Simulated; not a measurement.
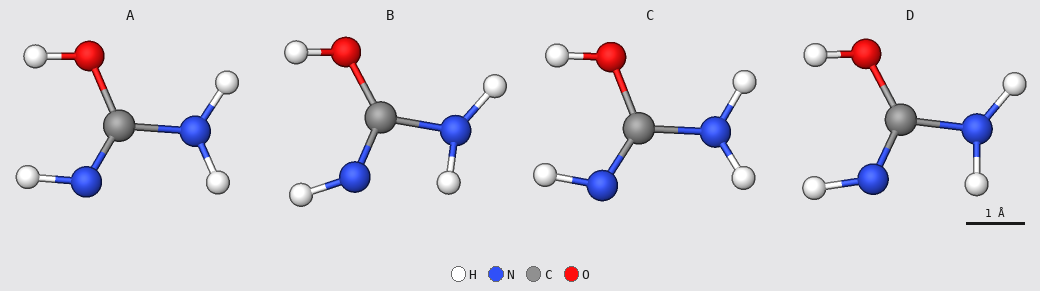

4 geometries from one relaxation of CH$_{4}$N$_{2}$O (started from a transition state, displaced along its imaginary mode), in shuffled order. A ball-and-stick model, seen at a tilt.

Level of theory: RKS PBE0-D4/def2-TZVP. (force threshold 0.005 eV/Å; at most 200 steps)

Order the frames from highest to lowest energy.

Answer. B, D, A, C. They are steps 0, 1, 3, 10, at +1.273 eV, +0.762 eV, +0.070 eV relative to the last. The atom that moves furthest after the best rigid fit is an H atom (0.62 Å). Largest moves by element: H 0.62 Å, N 0.29 Å, C 0.19 Å, O 0.16 Å. Near-neighbour distances that change, for instance: H–N 1.043 → 1.004 Å, C–O 1.334 → 1.359 Å, C–N 1.289 → 1.268 Å, H–N 0.993 → 1.014 Å. Among the angles between lasting bonds that change: H–N–C 86.3° → 114.9°, H–N–H 140.2° → 117.0°, N–C–N 107.4° → 122.3°. Among other motions, groups turn about C–N by about 30°. Over 9 accepted moves (10 points after the start) the energy falls by 1.273 eV. Largest force component: 2.4 eV/Å at the start, 0.0037 eV/Å at the end. The line search rejected the trial step at point 9 of the run, counted from 0. Cost: 29 s on 2 threads of Arm Neoverse V1 (shared host).
